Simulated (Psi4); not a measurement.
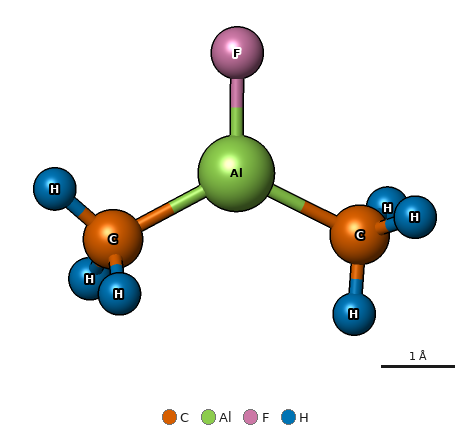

Fig. 1: The input geometry (ball-and-stick view, seen at a tilt). Sticks mark near contacts.

**Molecular dynamics, with input and output: C$_{2}$H$_{6}$AlF (part 1 of 2)**

C$_{2}$H$_{6}$AlF, computed with M06-2X/def2-SVP, RKS (Psi4 1.11).

The geometry comes from this level: PBE0-D4/def2-TZVP.

The input (c2h6alf_ase.py):
```python
import numpy as np
from ase.calculators.psi4 import Psi4
from ase.io import read
from ase import units
from ase.md.velocitydistribution import MaxwellBoltzmannDistribution, Stationary
from ase.md.verlet import VelocityVerlet

mol = read('c2h6alf.xyz')
calc = Psi4(atoms=mol, method='m06-2x', basis='def2-SVP', memory='1600MB', num_threads=1, charge=0, multiplicity=1, label='psi4-calc', reference='rks')
mol.calc = calc

MaxwellBoltzmannDistribution(mol, temperature_K=600.0, rng=np.random.default_rng(884))
Stationary(mol)
dyn = VelocityVerlet(mol, 1.0 * units.fs)
def show():
    ep, ek = mol.get_potential_energy(), mol.get_kinetic_energy()
    print(f'step {dyn.nsteps:3d}  Epot {ep:14.6f}  Ekin {ek:9.6f}  Etot {ep + ek:14.6f} eV  T {mol.get_temperature():7.1f} K')
dyn.attach(show)
dyn.run(40)
```

File c2h6alf.xyz:
```
10
C2H6AlF
C     -0.566700     1.412600    -0.858500
Al    -0.288600    -0.445300    -0.364300
C      0.794700    -1.093100     1.112200
F     -1.047300    -1.600600    -1.281300
H     -1.184400     1.517100    -1.752900
H     -1.054000     1.963400    -0.046800
H      0.387100     1.917300    -1.043800
H      0.189400    -1.676700     1.813200
H      1.269800    -0.283800     1.672000
H      1.583200    -1.762300     0.753400
```

Launched with:
```bash
python c2h6alf_ase.py
```

Output:
```
gradient() will perform analytic gradient computation.

   => Loading Basis Set <=

    Name: DEF2-SVP
    Role: ORBITAL
    Keyword: BASIS

         ---------------------------------------------------------
                                   SCF
                              RKS Reference
                        1 Threads,   1525 MiB Core
         ---------------------------------------------------------

  ==> Geometry <==

    Molecular point group: c1
    Full point group: C1

    Geometry (in Angstrom), charge = 0, multiplicity = 1:

       Center              X                  Y                   Z               Mass
    ------------   -----------------  -----------------  -----------------  -----------------
         C           -0.134239380228     1.835113806642    -0.518164237937    12.000000000000
         AL          -0.064304951910     0.013375342147     0.089379764768    26.981538530000
         C            0.970019924889    -0.603015165551     1.664966793661    12.000000000000
         F           -0.602727305740    -1.038669135297    -1.066164417217    18.998403162730
         H           -0.978978494728     2.150981858405    -1.236910584770     1.007825032230
         H           -0.391651052686     2.384198251850     0.452643646968     1.007825032230
         H            0.829100708850     2.104634947507    -1.041523400284     1.007825032230
         H            0.456528951298    -0.392124504623     2.561210831370     1.007825032230
         H            1.905808081416    -0.038987623652     1.679963695916     1.007825032230
         H            1.311219938104    -1.657333559037     1.635107781051     1.007825032230

  Running in c1 symmetry.

  Rotational constants: A =      0.20629  B =      0.16145  C =      0.09447 [cm^-1]
  Rotational constants: A =   6184.48781  B =   4840.17686  C =   2832.23343 [MHz]
  Nuclear repulsion =  152.934214771655064

  Charge       = 0
  Multiplicity = 1
  Electrons    = 40
  Nalpha       = 20
  Nbeta        = 20

  ==> Algorithm <==

  SCF Algorithm Type is DF.
  DIIS enabled.
  MOM disabled.
  Fractional occupation disabled.
  Guess Type is SAD.
  Energy threshold   = 1.00e-08
  Density threshold  = 1.00e-08
  Integral threshold = 1.00e-12

  ==> Primary Basis <==

  Basis Set: DEF2-SVP
    Blend: DEF2-SVP
    Number of shells: 44
    Number of basis functions: 90
    Number of Cartesian functions: 94
    Spherical Harmonics?: true
    Max angular momentum: 2

  ==> DFT Potential <==

   => LibXC <=

    Version 7.1.2

   => Composite Functional: M06-2X <=

    Deriv               =              1
    GGA                 =           TRUE
    Meta                =           TRUE

    Exchange Hybrid     =           TRUE
    MP2 Hybrid          =          FALSE

   => Exchange Functionals <=

    1.0000   XC_HYB_MGGA_X_M06_2X

   => Exact (HF) Exchange <=

    0.5400               HF

   => Correlation Functionals <=

    1.0000   XC_MGGA_C_M06_2X

   => LibXC Density Thresholds  <==

    XC_MGGA_C_M06_2X:  1.00E-12
    XC_HYB_MGGA_X_M06_2X:  1.00E-15

   => Molecular Quadrature <=

    Radial Scheme          =       TREUTLER
    Pruning Scheme         =           NONE
    Nuclear Scheme         =       TREUTLER

    Blocking Scheme        =         OCTREE
    BS radius alpha        =              1
    Pruning alpha          =              1
    Radial Points          =             75
    Spherical Points       =            302
    Total Points           =         216862
    Total Blocks           =           1685
    Max Points             =            256
    Max Functions          =             89
    Weights Tolerance      =       1.00E-15

   => Loading Basis Set <=

    Name: (DEF2-SVP AUX)
    Role: JKFIT
    Keyword: DF_BASIS_SCF

  ==> Integral Setup <==

  DFHelper Memory: AOs need 0.031 GiB; user supplied 0.102 GiB.
  SCF_SUBTYPE=INCORE selected. In-core MEM_DF algorithm will be used.
  Using in-core AOs.

  ==> MemDFJK: Density-Fitted J/K Matrices <==

    J tasked:                   Yes
    K tasked:                   Yes
    wK tasked:                   No
    Memory [MiB]:               104
    Algorithm:                 Core
    Schwarz Cutoff:           1E-12
    Mask sparsity (%):       1.8025
    Fitting Condition:        1E-10

   => Auxiliary Basis Set <=

  Basis Set: (DEF2-SVP AUX)
    Blend: DEF2-UNIVERSAL-JKFIT
    Number of shells: 149
    Number of basis functions: 463
    Number of Cartesian functions: 546
    Spherical Harmonics?: true
    Max angular momentum: 4

  Cached 100.0% of DFT collocation blocks in 1.015 [GiB].

  Minimum eigenvalue in the overlap matrix is 1.3842479170E-02.
  Reciprocal condition number of the overlap matrix is 2.5763689115E-03.
    Using symmetric orthogonalization.

  ==> Pre-Iterations <==

  SCF Guess: Superposition of Atomic Densities via on-the-fly atomic UHF (no occupation information).

   -------------------------
    Irrep   Nso     Nmo
   -------------------------
     A         90      90
   -------------------------
    Total      90      90
   -------------------------

  ==> Iterations <==

                           Total Energy        Delta E     RMS |[F,P]|

   @DF-RKS iter SAD:  -420.85378662396312   -4.20854e+02   0.00000e+00
   @DF-RKS iter   1:  -421.50896553226801   -6.55179e-01   9.34220e-03 DIIS/ADIIS
   @DF-RKS iter   2:  -421.56622595829020   -5.72604e-02   8.62590e-03 DIIS/ADIIS
   @DF-RKS iter   3:  -421.85780941248009   -2.91583e-01   6.09618e-04 DIIS/ADIIS
   @DF-RKS iter   4:  -421.85867113401127   -8.61722e-04   2.89879e-04 DIIS/ADIIS
   @DF-RKS iter   5:  -421.85894606036197   -2.74926e-04   3.59718e-05 DIIS
   @DF-RKS iter   6:  -421.85895214266645   -6.08230e-06   8.48150e-06 DIIS
   @DF-RKS iter   7:  -421.85895247958331   -3.36917e-07   2.68652e-06 DIIS
   @DF-RKS iter   8:  -421.85895251180159   -3.22183e-08   1.01190e-06 DIIS
   @DF-RKS iter   9:  -421.85895251706324   -5.26165e-09   8.68321e-08 DIIS
   @DF-RKS iter  10:  -421.85895251713430   -7.10543e-11   2.52927e-08 DIIS
   @DF-RKS iter  11:  -421.85895251714157   -7.27596e-12   4.75465e-09 DIIS
  Energy and wave function converged.

  ==> Post-Iterations <==

   Electrons on quadrature grid:
      Ntotal   =   39.9999623422 ; deviation = -3.766e-05

    Orbital Energies [Eh]
    ---------------------

    Doubly Occupied:

       1A    -56.855725     2A    -25.186564     3A    -10.535396
       4A    -10.529325     5A     -4.376785     6A     -2.884465
       7A     -2.880848     8A     -2.877211     9A     -1.232535
      10A     -0.766233    11A     -0.744579    12A     -0.526439
      13A     -0.480769    14A     -0.477112    15A     -0.468904
      16A     -0.464576    17A     -0.453555    18A     -0.433112
      19A     -0.387681    20A     -0.329552

    Virtual:

      21A     -0.002235    22A      0.045342    23A      0.100594
      24A      0.118443    25A      0.153783    26A      0.161368
      27A      0.171610    28A      0.174969    29A      0.190582
      30A      0.220843    31A      0.234296    32A      0.365723
      33A      0.399933    34A      0.416945    35A      0.431842
      36A      0.486741    37A      0.509236    38A      0.541674
      39A      0.563265    40A      0.590657    41A      0.626049
      42A      0.637539    43A      0.700404    44A      0.715444
      45A      0.719914    46A      0.729192    47A      0.731717
      48A      0.743704    49A      0.761990    50A      0.839280
      51A      0.876529    52A      0.917509    53A      0.936185
      54A      1.264011    55A      1.290431    56A      1.300655
      57A      1.352196    58A      1.378576    59A      1.409402
      60A      1.493870    61A      1.538810    62A      1.592843
      63A      1.739685    64A      1.763458    65A      1.798616
      66A      1.812409    67A      1.819536    68A      1.855103
      69A      1.888854    70A      1.932599    71A      1.972552
      72A      1.985249    73A      2.032795    74A      2.178254
      75A      2.278033    76A      2.347072    77A      2.406327
      78A      2.446426    79A      2.473852    80A      2.617604
      81A      2.702541    82A      2.823763    83A      2.904330
      84A      2.944598    85A      2.986886    86A      3.205837
      87A      3.207190    88A      3.275401    89A      3.306990
      90A      3.588323

    Final Occupation by Irrep:
              A
    DOCC [    20 ]
    NA   [    20 ]
    NB   [    20 ]

  @DF-RKS Final Energy:  -421.85895251714157

   => Energetics <=

    Nuclear Repulsion Energy =            152.9342147716550642
    One-Electron Energy =                -887.3094148157671270
    Two-Electron Energy =                 332.6728316239621108
    DFT Exchange-Correlation Energy =     -20.1565840969916614
    Empirical Dispersion Energy =           0.0000000000000000
    VV10 Nonlocal Energy =                  0.0000000000000000
    Total Energy =                       -421.8589525171415744

Computation Completed

Properties will be evaluated at   0.000000,   0.000000,   0.000000 [a0]

Properties computed using the SCF density matrix

 Multipole Moments:

 ------------------------------------------------------------------------------------
     Multipole            Electronic (a.u.)      Nuclear  (a.u.)        Total (a.u.)
 ------------------------------------------------------------------------------------

 L = 1.  Multiply by 2.5417464519 to convert [e a0] to [Debye]
 Dipole X            :         -3.4355964            3.5644038            0.1288074
 Dipole Y            :         -4.7931531            5.2341983            0.4410452
 Dipole Z            :         -4.0317664            4.7200908            0.6883244
 Magnitude           :                                                    0.8275885

 ------------------------------------------------------------------------------------

	total time  =          7 seconds =       0.12 minutes

         ------------------------------------------------------------
                                   SCF GRAD
         ------------------------------------------------------------

  ==> Geometry <==

    Molecular point group: c1
    Full point group: C1

    Geometry (in Angstrom), charge = 0, multiplicity = 1:

       Center              X                  Y                   Z               Mass
    ------------   -----------------  -----------------  -----------------  -----------------
         C           -0.134239380228     1.835113806642    -0.518164237937    12.000000000000
         AL          -0.064304951910     0.013375342147     0.089379764768    26.981538530000
         C            0.970019924889    -0.603015165551     1.664966793661    12.000000000000
         F           -0.602727305740    -1.038669135297    -1.066164417217    18.998403162730
         H           -0.978978494728     2.150981858405    -1.236910584770     1.007825032230
         H           -0.391651052686     2.384198251850     0.452643646968     1.007825032230
         H            0.829100708850     2.104634947507    -1.041523400284     1.007825032230
         H            0.456528951298    -0.392124504623     2.561210831370     1.007825032230
         H            1.905808081416    -0.038987623652     1.679963695916     1.007825032230
         H            1.311219938104    -1.657333559037     1.635107781051     1.007825032230

  Nuclear repulsion =  152.934214771655064

  ==> Basis Set <==

  Basis Set: DEF2-SVP
    Blend: DEF2-SVP
    Number of shells: 44
    Number of basis functions: 90
    Number of Cartesian functions: 94
    Spherical Harmonics?: true
    Max angular momentum: 2

  ==> DFJKGrad: Density-Fitted SCF Gradients <==

    Gradient:                    1
    J tasked:                  Yes
    K tasked:                  Yes
    wK tasked:                  No
    Integrals threads:           1
    Memory [MiB]:             1144
    Schwarz Cutoff:          1E-12
    Fitting Condition:       1E-10

   => Auxiliary Basis Set <=

  Basis Set: (DEF2-SVP AUX)
    Blend: DEF2-UNIVERSAL-JKFIT
    Number of shells: 149
    Number of basis functions: 463
    Number of Cartesian functions: 546
    Spherical Harmonics?: true
    Max angular momentum: 4

  ==> DFT Potential <==

   => LibXC <=

    Version 7.1.2

   => Composite Functional: M06-2X <=

    Deriv               =              1
    GGA                 =           TRUE
    Meta                =           TRUE

    Exchange Hybrid     =           TRUE
    MP2 Hybrid          =          FALSE

   => Exchange Functionals <=

    1.0000   XC_HYB_MGGA_X_M06_2X

   => Exact (HF) Exchange <=

    0.5400               HF

   => Correlation Functionals <=

    1.0000   XC_MGGA_C_M06_2X

   => LibXC Density Thresholds  <==

    XC_MGGA_C_M06_2X:  1.00E-12
    XC_HYB_MGGA_X_M06_2X:  1.00E-15

   => Molecular Quadrature <=

    Radial Scheme          =       TREUTLER
    Pruning Scheme         =           NONE
    Nuclear Scheme         =       TREUTLER

    Blocking Scheme        =         OCTREE
    BS radius alpha        =              1
    Pruning alpha          =              1
    Radial Points          =             75
    Spherical Points       =            302
    Total Points           =         216862
    Total Blocks           =           1685
    Max Points             =            256
    Max Functions          =             89
    Weights Tolerance      =       1.00E-15

  -Total Gradient:
     Atom            X                  Y                   Z
    ------   -----------------  -----------------  -----------------
       1        0.028751760022    -0.023775893416     0.001712494882
       2       -0.016457818133     0.004968472058     0.003034589045
       3       -0.010686487795     0.010354051843     0.037895659979
       4        0.005862957119     0.013041713672     0.001556069476
       5       -0.021445521724     0.015266094286    -0.017222515426
       6       -0.019053587834    -0.001213316211     0.022913975091
       7        0.012478008533    -0.002832614746    -0.018071640351
       8        0.014615077648    -0.003240801549    -0.030967642981
       9       -0.003441336523    -0.008657309376    -0.000354103366
      10        0.009920453547    -0.003489587157    -0.000425895782

	total time  =          2 seconds =       0.03 minutes
```

Cost: the Psi4 run behind this (10 atoms in its input) took 6.1 min (wall time) on one thread of AMD EPYC 9R45 (Zen 5). The host was shared with other jobs.
